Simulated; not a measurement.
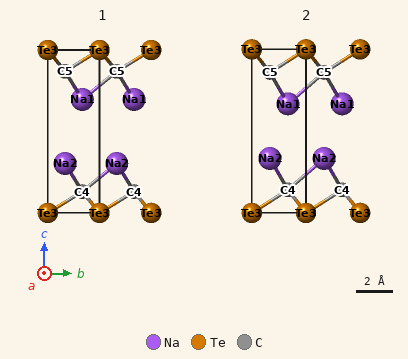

Two geometries of a crystal of Na2TeC2 (built on the Nb2CS2 type) (coarse preliminary run), drawn at one scale. One is the start of a relaxation, the other its converged end. A ball-and-stick model of the cell of the calculation, repeated 1 × 2 × 1 with one cell outlined, seen along the a axis.

The calculation used DFT PBE, scalar-relativistic, plane waves, PAW. Set-up: plane-wave cutoff 420 eV; k-point mesh 6 × 6 × 2; occupations gaussian; smearing width 0.1 eV; no spin polarisation; cell and atoms relaxed; force threshold 0.04 eV/Å; at most 70 steps.

Question: Which of the two is the end point?

Answer: Structure 1 is the relaxed one. Case: Nb2CS2 type (P-3m1, No. 164). The largest moves relative to the cell, 0.27 Å, are those of Na1 and Na2. Na2 goes along −c. Largest moves by element: Na 0.27 Å, C 0.09 Å. Te stays in place. The volume changes by −9.2 %, with a = b 3.551 → 3.389 Å (−4.5 %), c 9.284 → 9.247 Å (−0.4 %). Near-neighbour distances that change, for instance: Na1–C5 2.717 → 2.524 Å, Te3–C4 2.432 → 2.302 Å. Bond angles that change, for instance: Na1–C5–Na1 81.6° → 84.4°, C5–Na1–C5 81.6° → 84.4°. The space group stays P-3m1 (No. 164). After 3 accepted moves (4 points after the start) the energy has fallen by 0.479 eV per cell of the calculation. The largest force component goes from 0.63 to 0.017 eV/Å. The pressure goes from −6.72 to −0.11 GPa. The SCF was repeated once at an unchanged geometry on a basis and grid sized afresh for the cell, which shifted the energy by 4.6 meV per cell of the calculation at most.

Limits of the set-up: layers or molecules are held without a dispersion correction, so their spacing is unreliable.

Run time: the PBE cell relaxation behind this (5 atoms in its input) needed 9.7 s on one thread of Arm Neoverse V2, with a peak memory of 0.36 GiB. The command was `dft run input.yaml --threads 1 --pin off --max-ram 2560MiB --backend cpu --events-out ev --progress --plain --runs-dir out`. The host was shared, so the time is rough. The program was a development build.
